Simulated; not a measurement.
# Rh/LiH/Pt under bias, part 2 of 6

What current flows through Rh/LiH/Pt, and is the curve linear and symmetric? The lower electrode is Rh fcc(111), the upper one Pt fcc(111); the barrier is LiH rock salt(111) (Li and Li faces). In the first transport cell, after relaxation, the nearest pair of electrode and barrier is Rh–Li at 2.45 Å, along the normal, at the lower face and Pt–Li at 2.42 Å, along the normal, at the upper one. All share a net of side 2.708 Å, which strains the lower electrode by +0.0 %, the upper one by -3.5 % and the barrier by -4.5 %, against typed lattice constants near PBE's. The first steps treat the bulk electrodes alone.

PBE DFT, plane waves, PAW files (the session's first sound run).

So far. Step 2 (The strained electrode, electrode Rh fcc(111), k-mesh …): Little changed from the start: no atom moved by 0.005 Å and no cell edge by 0.1 %.

## Step 3: Layer spacing of the electrode, electrode Pt fcc(111), k-mesh 18×18×4

System of this step: Pt. Symmetry: R-3m, No. 166, trigonal system. The conventional cell has a = 2.708 Å, b = 2.708 Å, c = 7.046 Å, α = 90.00°, β = 90.00°, γ = 120.00°. Pt has 12 Pt at 2.71 to 2.82 Å nearest.

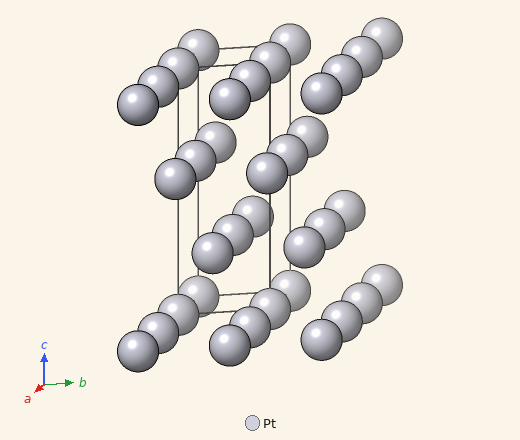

The cell of this step (platinum light grey). 3×2×1 cells are drawn. Some periodic images of atoms are drawn too.

The electrode is held to the junction's net and relaxed along the normal; its spacing is used for the ideal lead layers.

The input, input.yaml:

```yaml
crystal:
  lattice:
    - [2.708, 0.0, 0.0]
    - [-1.354, 2.3451967934, 0.0]
    - [0.0, 0.0, 7.0463581439]
  atoms:
    - { symbol: Pt, position: [0.0, 0.0, 0.0] }
    - { symbol: Pt, position: [0.3333333333, 0.6666666667, 0.3333333333] }
    - { symbol: Pt, position: [0.6666666667, 0.3333333333, 0.6666666667] }
kpoints:
  mp_grid: { grid: [18, 18, 4] }
scf:
  occupations: { method: fermi_dirac, width: 0.1 }
  max_iter: 150
hamiltonian:
  xc: pbe
relax:
  f_tol: 0.01
  max_steps: 40
  cell: { fix: [a, b, angles] }
```

On the command line:

```bash
$ dft run input.yaml --threads 4 --pin off --max-ram 16384MiB --backend cpu --events-out ev --progress --plain --runs-dir out
```

Numbers of over 12 decimals in the logs are rounded to 6 here.

The program printed:

```text
[...]
Crystal: 3 atoms, lattice volume = 44.750 Å³
Basis set: ecut = 420 eV, 881 PW (Γ), exchange–correlation on 40×40×96 points (8 copies of the dense FFT grid, shifted against one another)
Bands: 33, of which v1, the nominal top of the filled ones, is band 27 counted from 1 (26 counted from 0)
Symmetry: 36 space group operations
[...]
k-points: 138 of 1296
[...]
SCF iter   1: F=—  HF=-37568.974679 eV  |F-HF|=—  |Δ(HF+E_count)|=         —  Δρ=3.91e-3  dr2=1.87e-3  ethr=1.77e-3  ⟨swp⟩=5.2  Hψ=16207  notcnv=0
[...]
SCF iter   6: F=-37568.978215 eV  HF=-37568.978215 eV  |F-HF|=2.62e-10  |Δ(HF+E_count)|=   2.55e-9  Δρ=2.76e-6  dr2=2.23e-9  ethr=7.29e-11  ⟨swp⟩=1.9  Hψ=14288  notcnv=0
SCF 1 converged in 6 iterations: F = -37568.978215 eV  dr2 = 2.23e-9
[...]
relax step   1: F+E_penalty+E_count = -37568.97821482 eV  Δ(F+E_penalty+E_count) = +0.000e0 eV  max|allowed force component| = 5.207e-27 eV/Å  Δτ_max = 0.0000 Å  P = +14.901 GPa  Ω = 44.750 Å³  fix = [a, b, alpha, beta, gamma]  reactions: a +18.839, b +18.839 GPa  (6 SCF iters, dr2 threshold 1.00e-7 eV, accepted)
Crystal: 3 atoms, lattice volume = 46.409 Å³
Basis set: ecut = 420 eV, 907 PW (Γ), exchange–correlation on 40×40×96 points (8 copies of the dense FFT grid, shifted against one another)
[...]
SCF iter   6: F=-37568.984256 eV  HF=-37568.984256 eV  |F-HF|=6.84e-10  |Δ(HF+E_count)|=   1.22e-8  Δρ=5.05e-6  dr2=8.08e-9  ethr=3.43e-10  ⟨swp⟩=2.0  Hψ=15074  notcnv=0
SCF 2 converged in 6 iterations: F = -37568.984256 eV  dr2 = 8.08e-9
relax step   2: F+E_penalty+E_count = -37568.98425580 eV  Δ(F+E_penalty+E_count) = -6.041e-3 eV  max|allowed force component| = 4.260e-26 eV/Å  Δτ_max = 0.0000 Å  P = +5.927 GPa  Ω = 46.409 Å³  energy of the carried Pulay correction = -7.414e-4 eV  fix = [a, b, alpha, beta, gamma]  reactions: a +11.374, b +11.374 GPa  (6 SCF iters, dr2 threshold 3.00e-7 eV, accepted)
Crystal: 3 atoms, lattice volume = 45.722 Å³
Basis set: ecut = 420 eV, 883 PW (Γ), exchange–correlation on 40×40×96 points (8 copies of the dense FFT grid, shifted against one another)
[...]
SCF iter   6: F=-37568.996633 eV  HF=-37568.996633 eV  |F-HF|=2.18e-11  |Δ(HF+E_count)|=   1.43e-9  Δρ=1.78e-6  dr2=9.22e-10  ethr=4.30e-11  ⟨swp⟩=1.6  Hψ=12216  notcnv=0
SCF 3 converged in 6 iterations: F = -37568.996633 eV  dr2 = 9.22e-10
relax step   3: F+E_penalty+E_count = -37568.99663270 eV  Δ(F+E_penalty+E_count) = -1.238e-2 eV  max|allowed force component| = 2.918e-26 eV/Å  Δτ_max = 0.0000 Å  P = +9.298 GPa  Ω = 45.722 Å³  energy of the carried Pulay correction = -4.385e-4 eV  fix = [a, b, alpha, beta, gamma]  reactions: a +14.218, b +14.218 GPa  (6 SCF iters, dr2 threshold 3.00e-7 eV, accepted)
[...]
relax step   4: F+E_penalty+E_count = -37568.99679745 eV  Δ(F+E_penalty+E_count) = -1.648e-4 eV  max|allowed force component| = 1.967e-28 eV/Å  Δτ_max = 0.0000 Å  P = +9.704 GPa  Ω = 45.645 Å³  energy of the carried Pulay correction = -4.042e-4 eV  fix = [a, b, alpha, beta, gamma]  reactions: a +14.556, b +14.556 GPa  (6 SCF iters, dr2 threshold 3.00e-7 eV, accepted)
Basis set: ecut = 420 eV, 883 PW (Γ), exchange–correlation on 40×40×100 points (8 copies of the dense FFT grid, shifted against one another)
[...]
SCF iter   8: F=-37568.997176 eV  HF=-37568.997176 eV  |F-HF|=7.28e-12  |Δ(HF+E_count)|=    0.00e0  Δρ=3.83e-10  dr2=4.51e-17  ethr=1.00e-12  ⟨swp⟩=1.5  Hψ=9804  notcnv=0
SCF 5 converged in 8 iterations: F = -37568.997176 eV  dr2 = 4.51e-17
relax step   5: F+E_penalty+E_count = -37568.99717638 eV  Δ(F+E_penalty+E_count) = -3.789e-4 eV  max|allowed force component| = 1.421e-28 eV/Å  Δτ_max = 0.0000 Å  P = +9.696 GPa  Ω = 45.645 Å³  fix = [a, b, alpha, beta, gamma]  reactions: a +14.550, b +14.550 GPa  stress off target by 1.16e-2 GPa on what of the cell is left free  SCF on the basis re-selected at this cell (its energy is not comparable with the rows above)  (8 SCF iters)
[...]
SCF converged after 8 iterations
Free energy (F): -37568.997176 eV
[...]
Internal energy: -37568.850351 eV  (E = F + TS)
E sigma→0 (E₀):  -37568.923764 eV
Entropy (-TS):   -0.146826 eV (-48.942 meV/atom)
Fermi energy:    23.117837 eV
[...]
--- Stress (GPa, compression-positive) ---
       14.550422       0.000000      -0.000000
        0.000000      14.550422       0.000000
       -0.000000       0.000000      -0.011551
  P = ⅓ Tr σ = 9.6964 GPa (96.964 kbar)
--- Relaxed structure (4 steps of the walk, 4 accepted, 1 SCFs on fresh bases) ---
[...]
cell:  # Å, volume = 45.6450 Å³
    - [2.708000, 0, 0]
    - [-1.354000, 2.345197, 0]
    - [0, 0, 7.187286]
  atoms:
    - { symbol: Pt, position: [0, 0, 0.0] }
    - { symbol: Pt, position: [0.333333, 0.666667, 0.333333] }
    - { symbol: Pt, position: [0.666667, 0.333333, 0.666667] }
```

Elapsed: 7.5 s, on 4 threads of Arm Neoverse V2, shared host; peak memory 0.45 GiB.

Step by step:

```csv
step,energy less that of the first step (eV),largest force component (eV/Å),pressure (GPa),volume (Å³)
1,0.0000,0.0000,14.90,44.75
2,-0.0060,0.0000,5.93,46.41
3,-0.0184,0.0000,9.30,45.72
4,-0.0186,0.0000,9.70,45.64
5*,-0.0190,0.0000,9.70,45.64
```

Relaxation steps marked * repeat the geometry before them on a plane-wave basis chosen anew for their cell, so energy and pressure can jump there.

The run keeps the 36 symmetry operations that it works with, so distortions that break them were not tested.

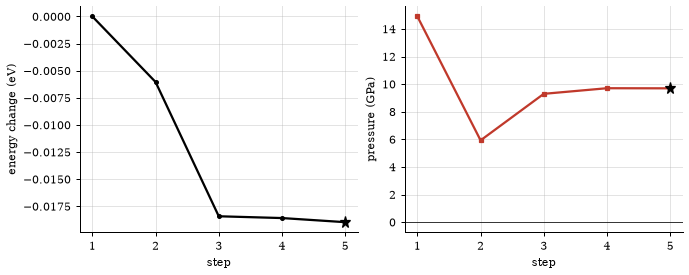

Energy and pressure along the relaxation. Stars mark steps on a basis chosen anew.

```csv
"conventional cell, symmetrised",before,after,change
a (Å),2.708,2.708,-0.0 %
b (Å),2.708,2.708,-0.0 %
c (Å),7.046,7.187,+2.0 %
volume (Å³/atom),14.92,15.21,+2.0 %
```

Final coordinates:

```
Pt
1.0
     2.70800    0.00000    0.00000
    -1.35400    2.34520    0.00000
     0.00000    0.00000    7.18729
Pt
3
Direct
  0.00000 0.00000 0.00000
  0.33333 0.66667 0.33333
  0.66667 0.33333 0.66667
```

Numbers from this step:

- free energy: -37568.9972 eV
- Fermi energy: 23.12 eV
- pressure: 9.696 GPa

The cell grew by 2.0 % in volume.

[end of part 2 of 6]

[Logs are printed without paths, hosts, clocks, repeated set-up lines and the standing remarks that a program may print on its own settings, such as how far it seeks lower states.]

[Hosts, paths, dates, database ids (printed as entryN), source tags and the programs' standing remarks are cut or masked in the printed files.]
